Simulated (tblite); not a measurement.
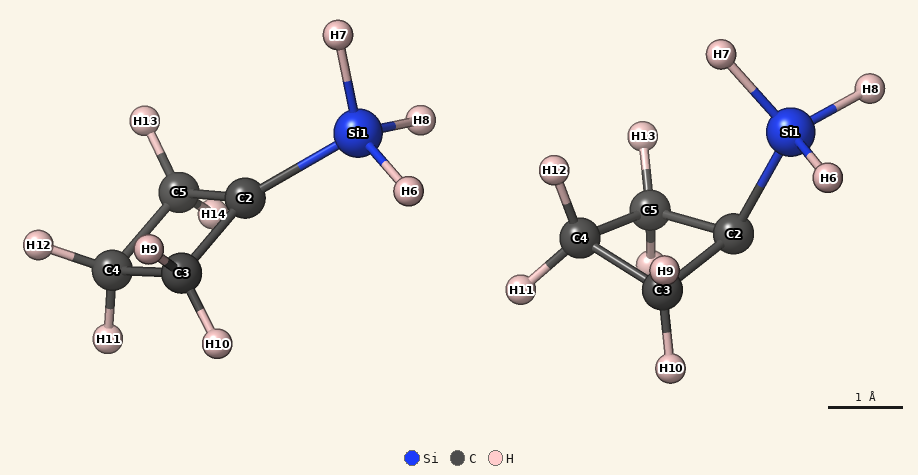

Two geometries of C₄H₉Si (multiplicity 2), drawn at one scale. One is the start of a relaxation, the other its converged end. A ball-and-stick model, seen from a free direction.

Method: GFN2-xTB geometry optimisation, gas phase (tblite 0.8.0). 

Question: Which geometry has the lower energy?

Answer: The left one is the relaxed one. The atom that moves furthest after the best rigid fit is H12 (1.41 Å). Largest moves by element: H 1.41 Å, C 0.77 Å, Si 0.36 Å. Some distances before and after: C4–C5 1.500 → 1.538 Å, C4–H12 1.122 → 1.088 Å, C2–C3 1.527 → 1.496 Å, C3–C4 1.509 → 1.538 Å. Among the angles between lasting bonds that change: Si1–C2–C3 109.5° → 134.0°, Si1–C2–C5 118.4° → 133.6°, H9–C3–H10 116.0° → 107.2°. After 73 geometry steps the energy has fallen by 0.610 eV. Cost: 0.36 s on 1 thread of Arm Neoverse V1, on a shared host.
